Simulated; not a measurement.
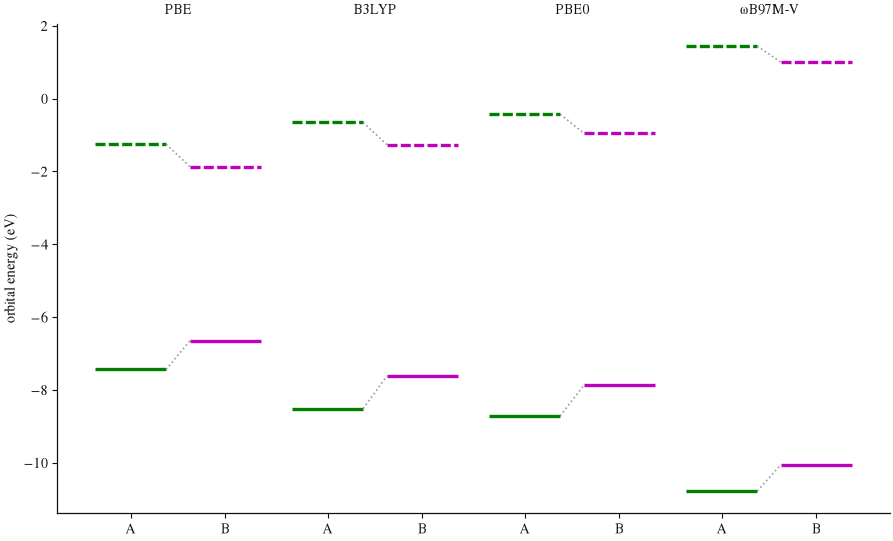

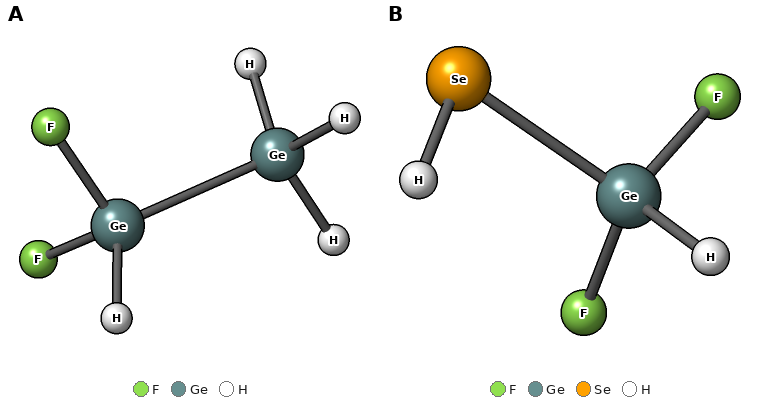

One change: A, Ge₂H₄F₂ (SMILES [F][GeH]([F])[GeH3]), becomes B, GeH₂SeF₂ (SMILES [F][GeH]([F])[SeH]). GeH₃ on Ge is replaced by SeH. HOMO (solid) and LUMO (dashed) computed in def2-TZVPP at PBE0-D4/def2-TZVP geometries, both minima by their frequencies, gas phase. Empty levels above zero depend strongly on the basis.

Q: What does the change do to HOMO and LUMO?

A: PBE: the HOMO rises by 0.78 eV, the LUMO falls by 0.61 eV, and the separation goes from 6.18 to 4.79 eV. B3LYP: the HOMO rises by 0.89 eV, the LUMO falls by 0.61 eV, and the separation goes from 7.86 to 6.36 eV. PBE0: the HOMO rises by 0.85 eV, the LUMO falls by 0.52 eV, and the separation goes from 8.28 to 6.92 eV. ωB97M-V: the HOMO rises by 0.73 eV, the LUMO falls by 0.45 eV, and the separation goes from 12.22 to 11.04 eV.

Q: Do the functionals agree on the effect?

A: They agree on the direction for both levels; the HOMO shift lies between 0.73 and 0.89 eV and the LUMO shift between −0.61 and −0.45 eV, while the separations themselves differ by up to 6.3 eV between functionals.
